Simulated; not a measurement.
## TaI: single-point calculation

System: TaI (P6₃/mmc, 4 atoms in the cell).
Method: DFT PBE, scalar-relativistic, plane waves, PAW, no spin polarisation.

The structure was made by swapping elements on the sites of another compound; it need not be a known phase. It belongs to a series of runs on one base structure; here: hexagonal BN type (P6_3/mmc, No. 194). Figures and captions count atoms from 1; the log counts them from 0 in places.

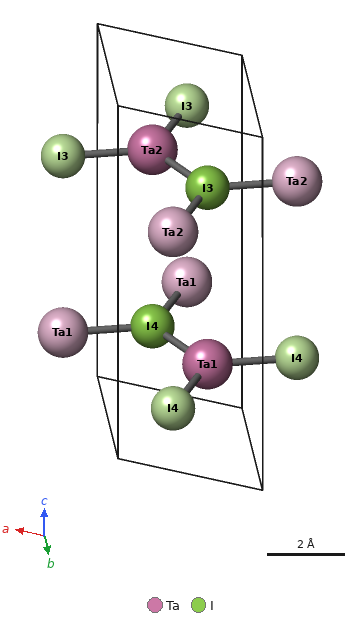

Fig. 1: The structure as given in the input (ball-and-stick view of the cell of the calculation, seen at an oblique angle; neighbours outside the cell are drawn fainter; atoms are numbered from 1 in the order of the input).

### Summary

```tsv
quantity	value
outcome	converged
space group (tolerance 0.01 Å)	P6₃/mmc (194)
electrons treated	60
free energy	−34876.5625 eV
Fermi energy	7.498 eV
gap on the k-point mesh	none (metallic)
pressure	25.50 GPa
largest force (length of the vector)	under 0.001 eV/Å
hardware	1 thread of Intel Xeon @ 2.50GHz (Skylake/Cascade Lake), 192 GiB of memory available, shared host
wall time	7.1 s
peak memory	0.48 GiB
```

Spin–orbit coupling is left out, which matters for Ta.

### Input
```yaml
crystal:
  lattice:
    - [4.0954528358, 0.0, 0.0]
    - [-2.047726418, 3.5467661958, 0.0]
    - [0.0, 0.0, 10.8948565537]
  atoms:
    - { symbol: Ta, position: [0.3333333333, 0.6666666667, 0.25] }
    - { symbol: Ta, position: [0.6666666667, 0.3333333333, 0.75] }
    - { symbol: I, position: [0.3333333333, 0.6666666667, 0.75] }
    - { symbol: I, position: [0.6666666667, 0.3333333333, 0.25] }
basis:
  ecutwfc: 420
kpoints:
  mp_grid: { grid: [6, 6, 2] }
hamiltonian:
  xc: pbe
scf:
  occupations: { method: gaussian, width: 0.1 }
  lower_state_search: "off"
output:
  forces: true
  stress: true
  eigenvalues: true
```

Command:
```bash
dft run input.yaml --threads 1 --pin off --max-ram 2560MiB --backend cpu --events-out ev --progress --plain --runs-dir out
```

### Log
```
Engine: dft, x86_64-unknown-linux-gnu
Pseudopotentials: kind: paw
Pseudopotential: Ta, paw, valence charge 13, recommended cutoff 420 eV (normal), Ta.paw
Pseudopotential: I, paw, valence charge 17, recommended cutoff 420 eV (normal), I.paw
Functional definition: PBE
  parameter kappa = 0.804
  parameter beta = 0.06672455060314922
  exchange = pbe_x(kappa = kappa, mu = beta*pi^2/3)
  correlation = pbe_c(beta = beta)
Crystal: 4 atoms, lattice volume = 158.254 Å³
Basis set: ecut = 420 eV, 3085 PW (Γ), exchange–correlation on 60×60×150 points (8 copies of the dense FFT grid, shifted against one another)
Bands: 36, of which v1, the nominal top of the filled ones, is band 30 counted from 1 (29 counted from 0)
Symmetry: 24 space group operations
Space group: P63/mmc (ITA 194), of the structure as read, at distance tolerance 5.4e-5 Å
k-points: 14 of 72
Non-local potential: Ta, projectors of the file, l = 0: 3, l = 1: 2, l = 2: 2, l = 3: 1
Non-local potential: I, projectors of the file, l = 0: 2, l = 1: 2, l = 2: 2, l = 3: 2
PAW form: soft (Blöchl's): semilocal exchange-correlation on the pseudo side does not see the compensation charge
PAW one-centre angular grid: Ta, 590 points (default); XC on 64 Gauss nodes
PAW one-centre angular grid: I, 590 points (default); XC on 64 Gauss nodes
Initial density: superposition of atomic densities (neutral atoms: chi_scale 0, normalization atom), corrected by the library's trained network
Initial wavefunctions: pseudopotential atomic-orbital guess
Functional: x = pbe(κ = 0.804, μ = 0.2195149727645171), c = pbe(β = 0.06672455060314922)
SCF iter   1: F=—  HF=-34876.564173 eV  |F-HF|=—  |Δ(HF+E_count)|=         —  Δρ=9.84e-3  dr2=9.46e-2  ethr=1.77e-3  ⟨swp⟩=6.6  Hψ=2355  notcnv=0
preconditioner: auto → LDOS  [metal: Δε(μ)=0.019 eV  Ē_g=7.121 eV  σ=0.100 eV  W_gap=0.10  n_scr=38 (ndim 8)  ℏωp=14.5 eV  f_vac=0.269  D(μ)=9.60/eV (n_scr^D=94)  β→1.0]
SCF iter   2: F=—  HF=-34876.558651 eV  |F-HF|=—  |Δ(HF+E_count)|=   5.52e-3  Δρ=1.93e-3  dr2=7.05e-3  ethr=1.58e-4  ⟨swp⟩=2.1  Hψ=792  notcnv=0
SCF iter   3: F=—  HF=-34876.562133 eV  |F-HF|=—  |Δ(HF+E_count)|=   3.48e-3  Δρ=8.71e-4  dr2=9.67e-4  ethr=1.18e-5  ⟨swp⟩=2.0  Hψ=692  notcnv=0
SCF iter   4: F=—  HF=-34876.562484 eV  |F-HF|=—  |Δ(HF+E_count)|=   3.51e-4  Δρ=3.22e-4  dr2=2.53e-4  ethr=1.61e-6  ⟨swp⟩=2.9  Hψ=1094  notcnv=0
SCF iter   5: F=—  HF=-34876.562503 eV  |F-HF|=—  |Δ(HF+E_count)|=   1.91e-5  Δρ=1.22e-4  dr2=3.15e-5  ethr=4.22e-7  ⟨swp⟩=2.5  Hψ=657  notcnv=0
SCF iter   6: F=—  HF=-34876.562505 eV  |F-HF|=—  |Δ(HF+E_count)|=   2.63e-6  Δρ=3.17e-5  dr2=3.47e-6  ethr=5.26e-8  ⟨swp⟩=2.6  Hψ=753  notcnv=0
SCF iter   7: F=—  HF=-34876.562506 eV  |F-HF|=—  |Δ(HF+E_count)|=   7.27e-7  Δρ=8.24e-6  dr2=2.66e-7  ethr=5.78e-9  ⟨swp⟩=2.0  Hψ=623  notcnv=0
SCF iter   8: F=-34876.562506 eV  HF=-34876.562506 eV  |F-HF|=4.44e-8  |Δ(HF+E_count)|=   3.57e-8  Δρ=4.70e-6  dr2=6.30e-8  ethr=1.67e-10  ⟨swp⟩=7.1  Hψ=2202  notcnv=0
SCF 1 converged in 8 iterations: F = -34876.562506 eV  dr2 = 6.30e-8
  greatest PAW one-centre occupation: 1.000 electrons in one spin orbital (limit 2), on the Ta atom at site 1 (counted from 0), in its partial waves of l = 0
```

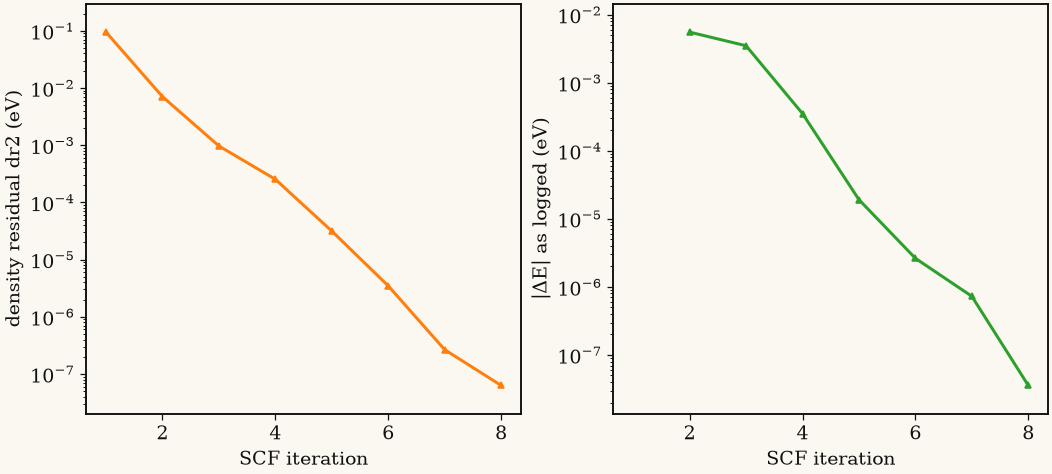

Fig. 2: Convergence of the self-consistent field: density residual dr2 and size of the energy change against the SCF iteration. The residual falls at every step.

```
SCF converged after 8 iterations
Free energy (F): -34876.562506 eV
Harris-Foulkes:  -34876.562506 eV  (|F-HF|=4.44e-8)
Internal energy: -34876.517424 eV  (E = F + TS)
E sigma→0 (E₀):  -34876.539965 eV
Entropy (-TS):   -0.045082 eV (-11.271 meV/atom)
Fermi energy:    7.498436 eV
--- Per-component energies (eV) ---
  E_band       = -1334.008011
  E_kinetic    = 1139.672816
  E_local      = -8713.391582  (includes V_loc(G=0)·N_el)
  E_nonlocal   = -140.845463
  E_hartree    = 4058.349690
  E_xc         = -696.373945
  E_vxc        = -669.823893  (∫ρ·V_xc dr)
  E_paw        = -26432.331841  (= ΣΔE_a)
  E_vpaw       = -1066.299744  (= ΣTr[D̂ρ^β])
  E_aug_tail   = 0.000247  (compensation charges beyond the density's cutoff)
  E_ewald      = -4091.597346
  E_smearing   = -0.045082  (= −TS)
  E_closure    = 0.000000  (closes the sum)
  Σ components = -34876.562506   (vs F -34876.562506, Δ=0.00e0)
--- Forces (eV/Å), atoms counted from 1 ---
  atom   1  Ta    -0.00000000     0.00000000     0.00000000
  atom   2  Ta     0.00000000    -0.00000000     0.00000000
  atom   3  I     -0.00000000    -0.00000000     0.00000000
  atom   4  I      0.00000000     0.00000000     0.00000000
  max |Σ_I F_I| component: 2.31e-17 eV/Å
--- Stress (GPa, compression-positive) ---
       38.951563       0.000000       0.000000
        0.000000      38.951563       0.000000
        0.000000       0.000000      -1.413391
  P = ⅓ Tr σ = 25.4966 GPa (254.966 kbar)
--- Band table (eV; the first three rows and the last of 14) ---
  k-point 0: bands = ["-60.3055", "-60.3055", "-40.2221", "-40.2221", "-40.2221", "-40.2221", "-40.1776", "-40.1775", "-40.1444", "-40.1444", "-40.1444", "-40.1444", "-27.2576", "-27.2576", "-27.2576", "-27.2576", "-26.7935", "-26.7934", "-8.9449", "-8.9369", "0.6534", "0.6534", "0.6543", "0.6543", "2.0003", "2.3006", "6.2408", "7.4210", "7.6102", "7.6102", "7.6454", "7.6454", "9.3523", "9.3863", "10.3963", "12.2359"]
  k-point 1: bands = ["-60.3055", "-60.3055", "-40.2221", "-40.2221", "-40.2221", "-40.2221", "-40.1775", "-40.1775", "-40.1444", "-40.1444", "-40.1444", "-40.1444", "-27.2576", "-27.2576", "-27.2576", "-27.2576", "-26.7935", "-26.7935", "-8.9409", "-8.9409", "0.6539", "0.6539", "0.6539", "0.6539", "2.1405", "2.1405", "6.7714", "6.7714", "7.6277", "7.6277", "7.6277", "7.6277", "9.3675", "9.3675", "11.2728", "11.2728"]
  k-point 2: bands = ["-60.3051", "-60.3051", "-40.2201", "-40.2201", "-40.2176", "-40.2176", "-40.1788", "-40.1788", "-40.1447", "-40.1447", "-40.1445", "-40.1445", "-27.2905", "-27.2905", "-27.2685", "-27.2685", "-26.7912", "-26.7911", "-8.7177", "-8.7103", "0.3937", "0.3982", "0.9647", "0.9675", "1.9420", "2.1845", "6.4781", "7.4934", "7.5442", "7.5448", "7.8448", "7.9062", "9.8391", "9.9026", "10.4227", "10.4692"]
  k-point 13: bands = ["-60.3039", "-60.3039", "-40.2131", "-40.2131", "-40.1945", "-40.1945", "-40.1906", "-40.1906", "-40.1457", "-40.1457", "-40.1449", "-40.1449", "-27.3809", "-27.3809", "-27.3299", "-27.3299", "-26.7828", "-26.7828", "-7.8339", "-7.8339", "0.2038", "0.2038", "1.8605", "1.8605", "1.8940", "1.8940", "5.4944", "5.4944", "6.4146", "6.4146", "7.7532", "7.7532", "8.3733", "8.3733", "10.3437", "10.3437"]
```

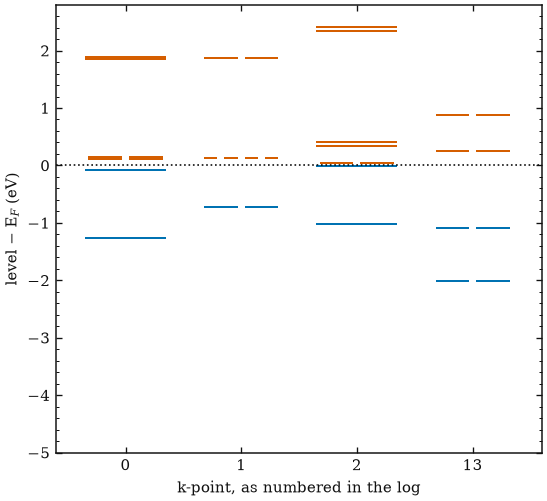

Fig. 3: Kohn–Sham levels near the Fermi level (dotted) at the few k-points that the log prints; levels within 0.02 eV of each other stand side by side. The system is metallic on the full mesh.
